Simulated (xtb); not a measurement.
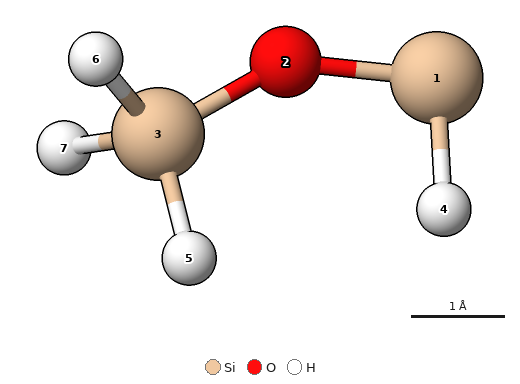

*The structure as given in the input (ball-and-stick view, seen at a tilt; atoms are numbered from 1 in the order of the input).*

# Energy and gradient calculation of Si2H4O

- system: Si2H4O, SMILES [SiH]O[SiH3]
- method: GFN1-xTB (xtb 6.7.1)

A bond length was changed on purpose from its optimised value.

The input (start.xyz):
```
7

Si    -1.89540    -1.38356    -0.21980
O     -0.57250    -0.71606     0.49550
Si     0.52810     0.50414     0.32680
H     -1.98280    -0.42056    -1.43010
H      0.24310     1.27164    -0.91300
H      0.43160     1.39314     1.51010
H      2.08820    -0.18080     0.24710
```

Launched with:
```bash
xtb --grad --gfn 1 --chrg 0 -u 0 -P 1 -- start.xyz > xtb.out
```

Log:
```
* xtb version 6.7.1
   ID    Z sym.   atoms
    1   14 Si     1, 3
    2    8 O      2
    3    1 H      4-7

           -------------------------------------------------
          |                Calculation Setup                |
           -------------------------------------------------

          program call               : xtb --grad --gfn 1 --chrg 0 -u 0 -P 1 -- start.xyz
          coordinate file            : start.xyz
          omp threads                :                     1

           -------------------------------------------------
          |                 G F N 1 - x T B                 |
           -------------------------------------------------

      * Hamiltonian:
        H0-scaling (s, p, d)           1.850000    2.250000    2.000000
        zeta-weighting                 0.000000
      * Dispersion:
        s8                             2.400000
        a1                             0.630000
        a2                             5.000000
        s9                             0.000000
      * Repulsion:
        kExp                           1.500000
        rExp                           1.000000
      * Coulomb:
        alpha                          2.000000
        third order                    atomic
        anisotropic                    false
      * Halogen bond correction:
        rad-scale                      1.300000
        damping                        0.440000

          ...................................................
          :                      SETUP                      :
          :.................................................:
          :  # basis functions                  32          :
          :  # atomic orbitals                  30          :
          :  # shells                           16          :
          :  # electrons                        18          :
          :  # halogen bonds                     0          :
          :  max. iterations                   250          :
          :  Hamiltonian                  GFN1-xTB          :
          :  restarted?                      false          :
          :  GBSA solvation                  false          :
          :  PC potential                    false          :
          :  electronic temp.          300.0000000     K    :
          :  accuracy                    1.0000000          :
          :  -> integral cutoff          0.2500000E+02      :
          :  -> integral neglect         0.1000000E-07      :
          :  -> SCF convergence          0.1000000E-05 Eh   :
          :  -> wf. convergence          0.2000000E-04 e    :
          :  Broyden damping             0.4000000          :
          :  net charge                          0          :
          :  unpaired electrons                  0          :
          ...................................................

 iter      E             dE          RMSdq      gap      omega  full diag
   1    -10.6551368 -0.106551E+02  0.601E+00    3.51       0.0  T
   2    -10.6774007 -0.222639E-01  0.327E+00    3.24       1.0  T
   3    -10.6782050 -0.804280E-03  0.620E-01    3.00       1.0  T
   4    -10.6788615 -0.656536E-03  0.228E-01    3.04       1.0  T
   5    -10.6789628 -0.101270E-03  0.664E-02    3.04       1.0  T
   6    -10.6789681 -0.529603E-05  0.150E-02    3.05       2.5  T
   7    -10.6789684 -0.296041E-06  0.161E-03    3.05      23.5  T
   8    -10.6789684 -0.219607E-08  0.106E-03    3.05      35.8  T
   9    -10.6789684 -0.638034E-08  0.434E-04    3.05      87.2  T
  10    -10.6789684 -0.120824E-08  0.310E-05    3.05    1220.4  T
  11    -10.6789684 -0.636291E-11  0.992E-07    3.05   38091.5  T

   *** convergence criteria satisfied after 11 iterations ***

         #    Occupation            Energy/Eh            Energy/eV
      -------------------------------------------------------------
         1        2.0000           -0.7519390             -20.4613
       ...           ...                  ...                  ...
         3        2.0000           -0.5663666             -15.4116
         4        2.0000           -0.5457655             -14.8510
         5        2.0000           -0.5288729             -14.3914
         6        2.0000           -0.4846983             -13.1893
         7        2.0000           -0.4438444             -12.0776
         8        2.0000           -0.4346575             -11.8276
         9        2.0000           -0.3569664              -9.7135 (HOMO)
        10                         -0.2449438              -6.6653 (LUMO)
        11                         -0.1809796              -4.9247
        12                         -0.1612107              -4.3868
        13                         -0.1510201              -4.1095
        14                         -0.1372363              -3.7344
       ...                                ...                  ...
        30                          1.2903594              35.1125
      -------------------------------------------------------------
                  HL-Gap            0.1120225 Eh            3.0483 eV
             Fermi-level           -0.3009551 Eh           -8.1894 eV

 SCC (total)                   0 d,  0 h,  0 min,  0.009 sec
 SCC setup                      ...        0 min,  0.000 sec (  1.034%)
 Dispersion                     ...        0 min,  0.000 sec (  0.424%)
 classical contributions        ...        0 min,  0.000 sec (  0.198%)
 integral evaluation            ...        0 min,  0.002 sec ( 21.656%)
 iterations                     ...        0 min,  0.003 sec ( 28.704%)
 molecular gradient             ...        0 min,  0.004 sec ( 44.943%)
 printout                       ...        0 min,  0.000 sec (  2.821%)

         :::::::::::::::::::::::::::::::::::::::::::::::::::::
         ::                     SUMMARY                     ::
         :::::::::::::::::::::::::::::::::::::::::::::::::::::
         :: total energy             -10.631412576022 Eh    ::
         :: gradient norm              0.075550796786 Eh/a0 ::
         :: HOMO-LUMO gap              3.048288356464 eV    ::
         ::.................................................::
         :: SCC energy               -10.678968364559 Eh    ::
         :: -> electrostatic           0.031351224008 Eh    ::
         :: repulsion energy           0.049590010669 Eh    ::
         :: dispersion energy         -0.002034222132 Eh    ::
         :: halogen bond corr.         0.000000000000 Eh    ::
         :: add. restraining           0.000000000000 Eh    ::
         :: total charge              -0.000000000000 e     ::
         :::::::::::::::::::::::::::::::::::::::::::::::::::::

           -------------------------------------------------
          |                Property Printout                |
           -------------------------------------------------

    * Orbital Energies and Occupations

         #    Occupation            Energy/Eh            Energy/eV
      -------------------------------------------------------------
         1        2.0000           -0.7519390             -20.4613
         2        2.0000           -0.6194425             -16.8559
         3        2.0000           -0.5663666             -15.4116
         4        2.0000           -0.5457655             -14.8510
         5        2.0000           -0.5288729             -14.3914
         6        2.0000           -0.4846983             -13.1893
         7        2.0000           -0.4438444             -12.0776
         8        2.0000           -0.4346575             -11.8276
         9        2.0000           -0.3569664              -9.7135 (HOMO)
        10                         -0.2449438              -6.6653 (LUMO)
        11                         -0.1809796              -4.9247
        12                         -0.1612107              -4.3868
        13                         -0.1510201              -4.1095
        14                         -0.1372363              -3.7344
        15                         -0.1192629              -3.2453
        16                         -0.0564313              -1.5356
        17                         -0.0406170              -1.1052
        18                         -0.0352517              -0.9592
        19                         -0.0253939              -0.6910
        20                         -0.0047112              -0.1282
       ...                                ...                  ...
        30                          1.2903594              35.1125
      -------------------------------------------------------------
                  HL-Gap            0.1120225 Eh            3.0483 eV
             Fermi-level           -0.3009551 Eh           -8.1894 eV

  Mulliken/CM5 charges         n(s)   n(p)   n(d)
     1Si    0.36426  0.29725   1.679  1.489  0.468
     2O    -0.37730 -0.39384   1.651  4.726  0.000
     3Si    0.38817  0.18335   1.225  1.670  0.717
     4H    -0.13194 -0.05826   1.132  0.000  0.000
     5H    -0.06881  0.01427   1.069  0.000  0.000
     6H    -0.07128  0.01205   1.071  0.000  0.000
     7H    -0.10310 -0.05482   1.103  0.000  0.000

Wiberg/Mayer (AO) data.
largest (>0.10) Wiberg bond orders for each atom

 ---------------------------------------------------------------------------
     #   Z sym  total        # sym  WBO       # sym  WBO       # sym  WBO
 ---------------------------------------------------------------------------
     1  14 Si   2.353 --     2 O    1.223     4 H    1.001     3 Si   0.117
     2   8 O    2.547 --     3 Si   1.293     1 Si   1.223
     3  14 Si   4.204 --     2 O    1.293     6 H    0.934     5 H    0.933
                             7 H    0.921     1 Si   0.117
     4   1 H    1.013 --     1 Si   1.001
     5   1 H    0.992 --     3 Si   0.933
     6   1 H    0.994 --     3 Si   0.934
     7   1 H    0.986 --     3 Si   0.921
 ---------------------------------------------------------------------------

Topologies differ in total number of bonds
Writing topology from bond orders to xtbtopo.mol

 dipole moment from electron density (au)
     X       Y       Z
  -0.4220   0.0328  -0.1824  total (Debye):    1.171

           -------------------------------------------------
          | TOTAL ENERGY              -10.631412576022 Eh   |
          | GRADIENT NORM               0.075550796786 Eh/α |
          | HOMO-LUMO GAP               3.048288356464 eV   |
           -------------------------------------------------

------------------------------------------------------------------------
------------------------------------------------------------------------
 total:
 *  cpu-time:     0 d,  0 h,  0 min,  0.017 sec
 * ratio c/w:     1.000 speedup
 SCF:
 *  cpu-time:     0 d,  0 h,  0 min,  0.009 sec
 * ratio c/w:     1.000 speedup
```

Standard error:
```
normal termination of xtb
```

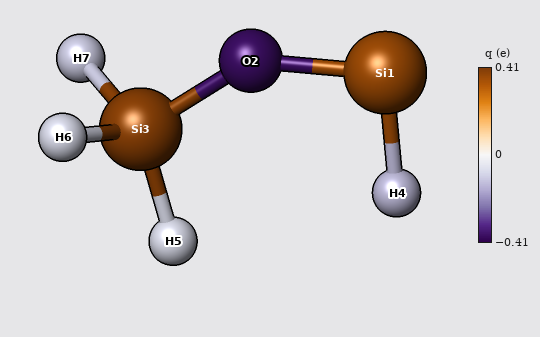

*Mulliken charges, as the colour of each atom (ball-and-stick view, seen at a tilt; atoms are numbered from 1 in the order of the input).*

By element: Si +0.36 to +0.39, O −0.38 and H −0.13 to −0.07 e.

Results in brief:

| quantity | value |
| --- | --- |
| outcome | converged |
| electrons treated | 18 |
| total energy | −10.631413 hartree |
| dispersion energy | −0.002034 hartree |
| basis functions | 32 |
| largest force | 2.582 eV/Å |
| HOMO | −9.71 eV |
| LUMO | −6.67 eV |
| dipole moment | 1.17 D |
| hardware | 1 thread of Intel Xeon @ 2.50GHz (Skylake/Cascade Lake), 96 GiB of memory available, shared host |
| peak memory | 0.07 GiB |
